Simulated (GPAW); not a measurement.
# A GW run on NaCl (honeycomb monolayer) in GPAW, with inputs changed

A base run on NaCl (honeycomb monolayer), then changed inputs.

Method: LDA and many-body steps on it, plane waves, in GPAW 26.7.0.

## Step 1: Set-up

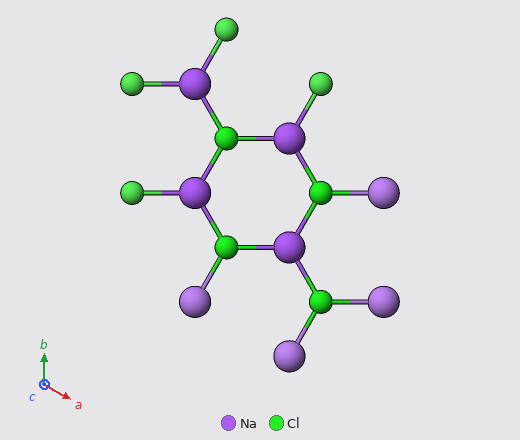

The cell as given, from above (sodium purple, chlorine green). 2×2×1 cells are drawn. Some periodic images of atoms are drawn too.

The cell holds 2 atoms: 1 Na and 1 Cl. Its edges and angles: a = 4.414 Å, b = 4.414 Å, c = 11.400 Å, α = 90.0°, β = 90.0°, γ = 120.0°. Vacuum lies along c.

As a file:

```
Na Cl
1.0
     4.41384    0.00000    0.00000
    -2.20692    3.82250    0.00000
     0.00000    0.00000   11.40000
Na Cl
1 1
Direct
  0.33333 0.66667 0.49984
  0.66667 0.33333 0.50013
```

The structure was relaxed with LDA. The runs that relaxed it are not among those shown.

## Step 2: Base

This step: GPAW 26.7.0; G0W0 on LDA, plane waves, PAW.

G0W0 replaces the xc potential by the self-energy, built once from these orbitals. Only a window of levels is corrected, while the sums run over the empty bands that the input names.

Contents of run.py:

```python
import json
import numpy as np
from gpaw.mpi import world
from gpaw.response.g0w0 import G0W0

gw = G0W0('full.gpw',
    filename='gw',
    kpts=[0, 4],
    bands=(5, 9),
    ecut=24,
    nbands=51,
    truncation='2D',
    integrate_gamma='sphere',
    q0_correction=True,
    frequencies={'type': 'nonlinear', 'domega0': 0.15, 'omega2': 15.0},
    eta=0.1,
    nblocksmax=True)
gw.calculate()
res = {mode: {k: v for k, v in r.items() if k != 'sigma_eskwn'}
       for mode, r in gw.all_results.items()}

if world.rank == 0:
    with open('result.json', 'w') as f:
        json.dump(res, f, default=lambda x: x.tolist())
```

Command:

```
$ mpirun -n 4 gpaw python run.py
```

Numbers of over 12 decimals in the logs are rounded to 6 here.

Output:

```text
Using integrator: PointIntegrator
NonLinearFrequencyDescriptor(from 0.000 to 47.511 eV, 138 points)
Nonperiodic BCs:  [False False  True]
Using integrator: PointIntegrator
NonLinearFrequencyDescriptor(from 0.000 to 47.511 eV, 138 points)
Nonperiodic BCs:  [False False  True]
Applying analytical 2D correction to W:
    Evaluating Gamma point contribution to W on a 17x17x1 grid
  ___  _ _ _
 |   || | | |
 | | || | | |
 |__ ||_____|
 |___|

BZ k-points: Symmetries present (total): 6

  [... matrices ...]
36 k-points: 6 x 6 x 1 Monkhorst-Pack grid + [1/12,1/12,0.000000]
7 k-points in the irreducible part of the Brillouin zone
       k-points in crystal coordinates                weights
   0:     0.00000000    0.00000000    0.00000000          1/36
   1:     0.16666667    0.00000000    0.00000000          6/36
   2:     0.33333333   -0.16666667    0.00000000          6/36
   3:     0.33333333    0.00000000    0.00000000          6/36
   4:     0.33333333    0.33333333    0.00000000          2/36
   5:     0.50000000    0.33333333    0.00000000         12/36
   6:     0.50000000    0.50000000    0.00000000          3/36

Distributing spins, k-points and bands (1 x 2 x 4) over 1 process
Number of blocks: 4

Quasi particle states:
k-points (IBZ indices): [0, 4]
Band range: (5, 9)
  [... matrices ...]
Computational parameters:
Plane wave cut-off: 24 eV
Number of bands: 51
Coulomb cutoff: 2D
Broadening: 0.1 eV

fxc modes: GW
Kernel: RPA
Using full-frequency real axis integration
Summing all q:

Calculating screened Coulomb potential
2D Coulomb truncation
NonLinearFrequencyDescriptor(from 0.000 to 47.511 eV, 138 points)
Removing empty qpoint cache files...

Calculating chi0 body with:
    Ground state adapter containing:
    Number of spins: 1
    Number of kpoints: 36
    Number of irreducible kpoints: 7
    Number of completely occupied states: 7
    Number of partially occupied states: 7
    Occupied states memory: 3.4453125 M / cpu

    Linear response parametrization:
    q_c: [1.3877787807814457e-17, 1.3877787807814457e-17, 0.0]
    Number of frequency points: 138
    Planewave cutoff: 24.0
    Number of bands: 51
    Number of planewaves: 51
    Broadening (eta): 0.1
    comm.size: 4
    kncomm.size: 1
    blockcomm.size: 4

    Memory estimate of potentially large arrays:
        chi0_wGG: 1.369240 M / cpu
Integrating chi0 body.

Symmetries of q_c:
    Direct symmetries (Uq -> q): 6
    Indirect symmetries (TUq -> q): 6
In total 12 allowed symmetries.

  [... matrices ...]
7 groups of equivalent kpoints. 80.555556% reduction.

Integral kind: spectral function
Integrating chi0 head and wings.

Symmetries of q_c:
    Direct symmetries (Uq -> q): 6
    Indirect symmetries (TUq -> q): 6
In total 12 allowed symmetries.

  [... matrices ...]
7 groups of equivalent kpoints. 80.555556% reduction.

Integral kind: spectral function wings

Calculating chi0 body with:
    Ground state adapter containing:
    Number of spins: 1
    Number of kpoints: 36
    Number of irreducible kpoints: 7
    Number of completely occupied states: 7
    Number of partially occupied states: 7
[... the further q-points ...]

Results:
f:      Occupation numbers
eps:     KS-eigenvalues [eV]
vxc:     KS vxc [eV]
exx:     Exact exchange [eV]
sigma:   Self-energies [eV]
dsigma:  Self-energy derivatives
Z:       Renormalization factors
qp:      QP-energies [eV]

k-point 0 (0): (0.000, 0.000, 0.000)                GW
band       f     eps     vxc     exx   sigma  dsigma       Z      qp
                                                                   GW
   5   1.000  -5.773 -16.357 -20.739   1.718  -0.174   0.852  -8.041
   6   1.000  -5.773 -16.357 -20.739   1.718  -0.174   0.852  -8.041
   7   0.000  -0.510  -5.567  -2.412  -1.253  -0.089   0.918   1.236
   8   0.000   1.313  -3.818  -1.741  -0.788  -0.072   0.933   2.515

k-point 1 (4): (0.333, 0.333, 0.000)                GW
band       f     eps     vxc     exx   sigma  dsigma       Z      qp
                                                                   GW
   5   1.000  -6.257 -15.381 -19.916   1.644  -0.178   0.849  -8.711
   6   1.000  -5.602 -15.584 -20.103   1.677  -0.157   0.865  -8.060
   7   0.000   2.789  -4.967  -1.780  -1.183  -0.093   0.915   4.621
   8   0.000   2.793  -6.556  -2.953  -1.305  -0.116   0.896   4.854
```

The job ended after 16 s (4 MPI ranks of Arm Neoverse V2, shared host; peak memory 1.1 GiB).

This step gave:

* G0W0 gap on the points computed: 9.277 eV
* least direct G0W0 gap on the computed points: 9.277 eV
* Z at the valence top: 0.8516
* Z at the conduction bottom: 0.9183
* starting gap on the mesh: 5.092 eV
* k of the valence top: 0, 0, 0
* k of the conduction bottom: 0, 0, 0

The gap on the mesh goes from 5.09 eV to 9.28 eV, a correction of +4.18 eV.

## Step 3: Correction for sheets without truncation

run.py, as its differences from that of step 2:

```diff
@@ -9,5 +9,4 @@
     bands=(5, 9),
-    ecut=24,
-    nbands=51,
-    truncation='2D',
+    ecut=32,
+    nbands=79,
     integrate_gamma='sphere',
```

Command:

```
$ mpirun -n 4 gpaw python run.py
```

Output:

```text
Using integrator: PointIntegrator
NonLinearFrequencyDescriptor(from 0.000 to 56.379 eV, 148 points)
Nonperiodic BCs:  [False False  True]
Using integrator: PointIntegrator
NonLinearFrequencyDescriptor(from 0.000 to 56.379 eV, 148 points)
Nonperiodic BCs:  [False False  True]

--- the script ended with ---
AssertionError
```

The job ended after 12 s (4 MPI ranks; peak memory 0.7 GiB).

The run stopped with an error after 12 s.

The fault put into this input: correction for sheets without truncation.

## Step 4: The runs together

Times are wall times on 4 MPI ranks of Arm Neoverse V2, shared host, good to a factor of about two.

```
 run   mesh  bands  screening cutoff (eV)  DFT gap (eV)  gap on the mesh (eV)  direct (eV)  time
base  6×6×1     51                     24         5.092                 9.277        9.277  16 s
```

## Step 5: Outcome

- base: 9.277 eV
- known limits: not at the basis limit

What this shows: Bands and cutoff are finite, so the gap is not at the basis limit. The miss can reach some tenths of an eV and take either sign; the mesh is an error of its own. These stock PAW sets were not made for GW. In the G0W0 run levels were corrected at 2 k points alone, so a gap called «on the mesh» is the least over those, and an edge elsewhere would be missed. Mesh or cutoff lie under what a gap needs, so these runs test behaviour and cost; their gaps are not to be quoted.

[Paths, hosts, dates, memory and timing lines, banners, echoed tables and standing remarks are left out of the program output.]

[Logs are printed without paths, hosts, clocks, repeated set-up lines and the standing remarks that a program may print on its own settings, such as how far it seeks lower states.]

[Runs of the session that timed out or met a known fault of the program may be left out.]

[Hosts, paths, dates, database ids (printed as entryN), source tags and the programs' standing remarks are cut or masked in the printed files.]
